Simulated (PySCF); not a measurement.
```xyz
21

C    -3.6046   -0.1708   -0.2175
C    -2.3063    0.5876    0.0854
C    -2.2767    0.9171    1.4905
N    -2.2626    1.1475    2.6104
C    -1.0644   -0.2373   -0.2737
Si    0.5859    0.7186   -0.1108
Si    2.3507   -0.7594   -0.4402
Si    4.4484    0.0502    0.0643
F     4.3747    1.6430   -0.2178
H    -3.6704   -0.3811   -1.2832
H    -4.4723    0.4165    0.0770
H    -3.6262   -1.1137    0.3263
H    -2.2987    1.5294   -0.4776
H    -1.0418   -1.1268    0.3597
H    -1.1800   -0.5931   -1.2998
H     0.5187    1.8006   -1.1065
H     0.6011    1.3640    1.2063
H     2.1421   -1.9936    0.3402
H     2.3398   -1.2536   -1.8307
H     5.5745   -0.3656   -0.7664
H     4.8591   -0.0079    1.4637
```

Geometry: GFN2-xTB.

Computed with PBE0/pcSseg-1, SCF density, gas phase, non-relativistic in PySCF 2.14.0.

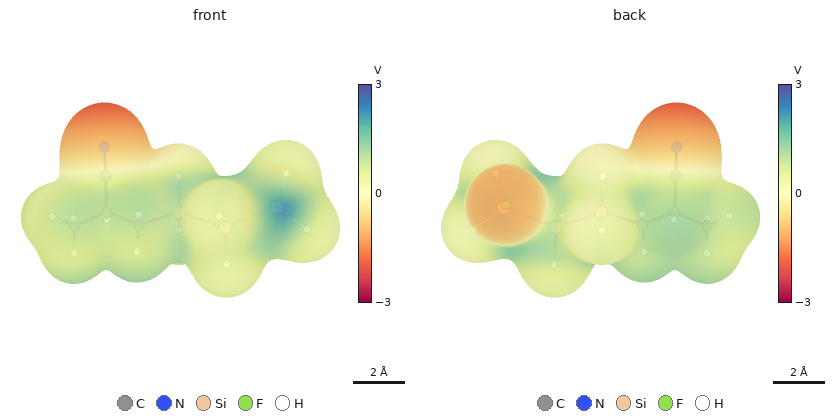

C4H12FNSi3. The molecular electrostatic potential painted on the density surface at 0.002 e/bohr³, seen from the front and from behind; red is negative and blue positive.

Question: Describe the electrostatic potential map.

Answer: The most negative region (about −1.9 V) lies over N4, the most positive (about +2.0 V) over Si8. N4 is a likely acceptor of a hydrogen bond.

Question: What dipole moment does the calculation give?

Answer: Its dipole moment is 4.45 D.

The PBE0/pcSseg-1 NMR shielding run behind this (21 atoms in its input) needed 4.4 min on one thread of Intel Xeon at 2.5 GHz, with a peak memory of 1.1 GiB. The host was shared with other jobs, which can slow a run.
